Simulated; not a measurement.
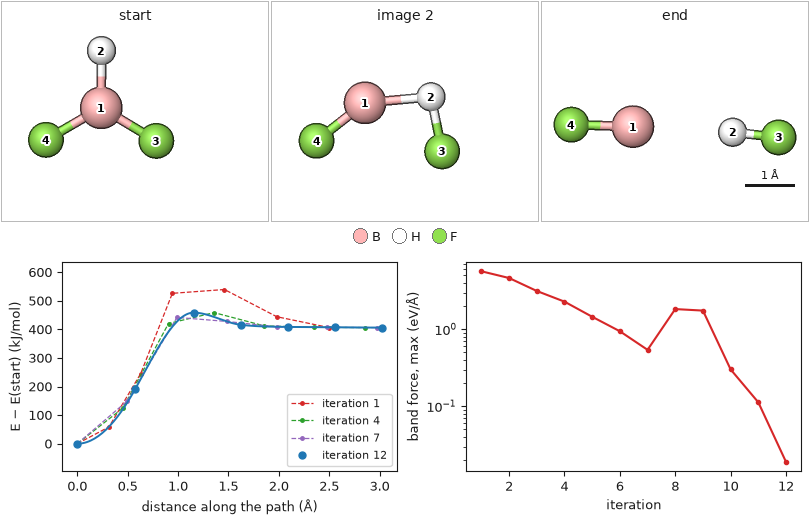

A search for the minimum-energy path of BHF2 by the nudged elastic band. Images are numbered from 0 (start) to 6 (end). The plot follows the band through its iterations. The picture is a ball-and-stick view, seen at a tilt.

Level of theory: RKS B3LYP-D4/6-31G*. Set-up: 5 movable images; climbing image; force threshold 0.03 eV/Å; iteration limit 60; starting path through a guess of the saddle point.

**How did the profile develop, and is the result final?**

The result is final at these settings. The band converged in 12 iterations. The largest component of the band force went from 5.7 to 0.019 eV/Å. The climbing image converged on the top of the path. Its vibrational analysis gives one imaginary mode (1173i cm⁻¹), as a transition state must have. The first iteration put the highest image at 539.5 kJ/mol. Forward barrier 458.7 kJ/mol, backward barrier 52.4 kJ/mol, with image 2 at the top; the reaction energy is +406.2 kJ/mol.

Wall times: B3LYP-D4/6-31G* vibrational analysis, 7.3 s; B3LYP-D4/6-31G* path search (4 atoms), 34 s. They ran on one thread of AMD EPYC 7R43 (Zen 3). This isn't a like-for-like benchmark. The hosts were shared with other jobs. The program was a development build.
